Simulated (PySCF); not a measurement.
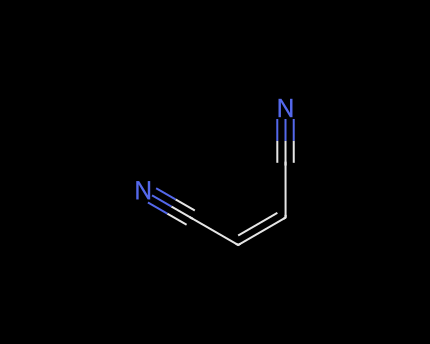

A structural formula.

Question: Write the SMILES.

Answer: N#C/C=C\C#N

Question: Give the formula, hydrogens included.

Answer: C4H2N2.

Question: An optimisation with PBE0-D3(BJ)/def2-SVP gave a structure of which point group?

Answer: C2v.

The parts below concern this one geometry. Atoms keep their numbers from picture to picture. The geometry was computed by an optimisation with PBE0-D3(BJ)/def2-SVP. No frequency run is at hand to confirm it as a minimum.

Shape

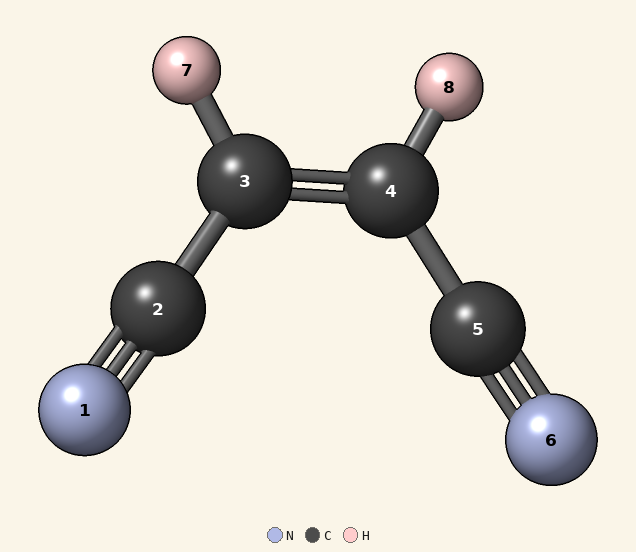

The atoms are numbered. No frequency run is at hand to confirm it as a minimum.

Which atoms are bonded, and how long are the bonds?

```
 bond  length (Å)   order
N1–C2       1.159  triple
C2–C3       1.424  single
C3–C4       1.347  double
C3–H7       1.094  single
C4–C5       1.424  single
C4–H8       1.094  single
C5–N6       1.159  triple
```

Electronic properties

No frequency run is at hand to confirm it as a minimum. Properties computed with B3LYP/pcJ-1, gas phase (PySCF 2.14.0).

Question: Estimate the dipole moment.

Answer: 5.33 D.

Question: Estimate the LUMO energy (Kohn–Sham orbital).

Answer: −3.34 eV.

Question: Give the HOMO energy (Kohn–Sham orbital) at this level.

Answer: −8.66 eV.

NMR shielding

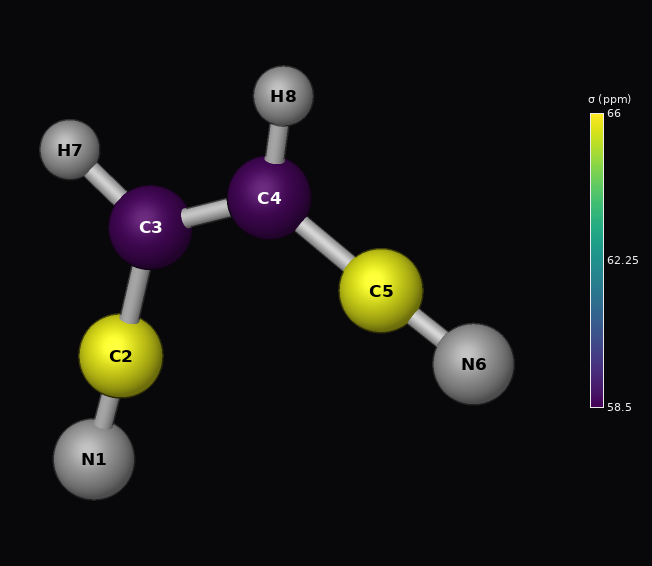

Atoms are coloured by their isotropic NMR shieldings (C only, the others grey). No frequency run is at hand to confirm it as a minimum. Properties computed with GIAO PBE0/pcSseg-1 NMR shielding, non-relativistic, gas phase (PySCF 2.14.0).

Give the isotropic NMR shieldings of the C atoms atom by atom.

| atom | σ (ppm) |
| --- | --- |
| C2 | 65.7 |
| C3 | 58.6 |
| C4 | 58.6 |
| C5 | 65.6 |

Charges

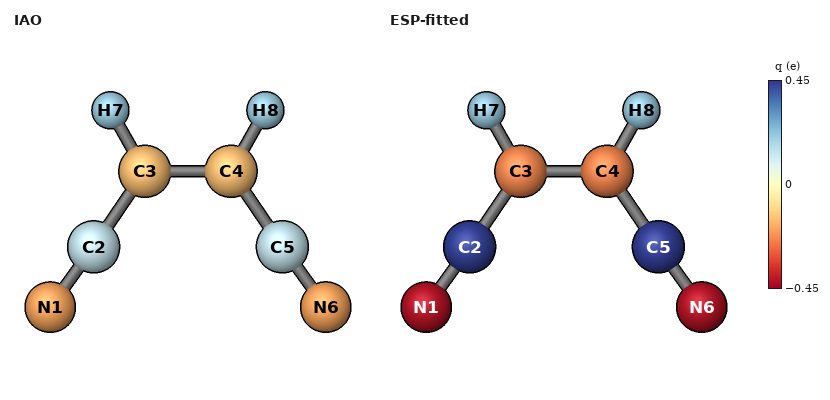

Atomic charges of one calculation by 2 schemes, on one colour scale. No frequency run is at hand to confirm it as a minimum. Computed with PBE0/pcSseg-1 (PySCF 2.14.0).

Question: Which scheme gives the most polar picture (largest mean size of the charges)?

Answer: The ESP-fitted charges are the largest in size here.

Question: On which atom do the schemes disagree most?

Answer: On C2 (from 0.13 to 0.43 e); C5 (from 0.13 to 0.43 e).

List the charges (e), one line for each set of equivalent atoms.

```csv
atom,IAO,ESP-fitted
"N1, N6",−0.19,−0.41
"C2, C5",0.13,0.43
"C3, C4",−0.14,−0.23
"H7, H8",0.20,0.21
```

Wall times with 8 atoms in the input: PBE0-D3(BJ)/def2-SVP geometry optimisation, 6.5 s; PBE0/pcSseg-1 NMR shielding, 7.2 s; B3LYP/pcJ-1 indirect spin-spin coupling, 14 s. They ran on one thread of Intel Xeon at 2.3 GHz. Each time covers all that its run computed. The hosts were shared with other jobs, which can slow a run.
